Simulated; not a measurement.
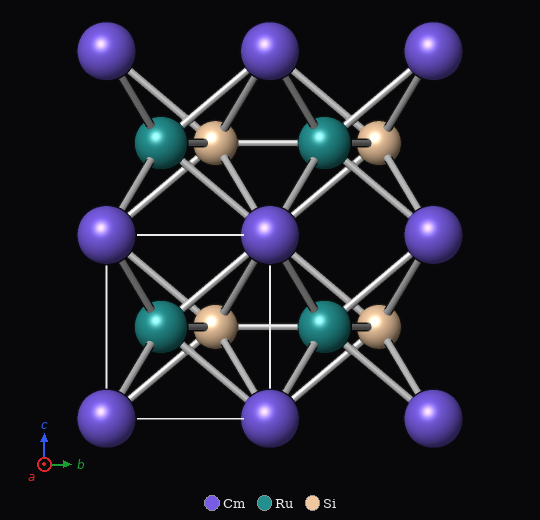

Projection along an edge of the hexagonal mesh, stacking direction c upwards. Every atom sits on one of the three columns of the mesh; call them A, B, C in the order in which they first turn up. The sequence starts with the first layer at or above the cell's origin.

CmSiRu: the geometry relaxed at fixed volume with the program, DFT PBEsol, scalar-relativistic, plane waves, PAW; the starting structure was generated, so it need not be a known form of this composition.

### Read off the stacking sequence over one period.

Cm(A) – Si(B)+Ru(C) (two layers in 3.99 Å).

Heights of the layers:

```csv
layer,atoms (column),height (Å),to next (Å)
1,Cm(A),0.00,1.99
2,Si(B)+Ru(C),1.99,1.99
```

A run of the PBEsol fixed-volume relaxation behind this (3 atoms in its input) needed 48 s of wall time on 4 threads (processor not recorded). The program was a development build.
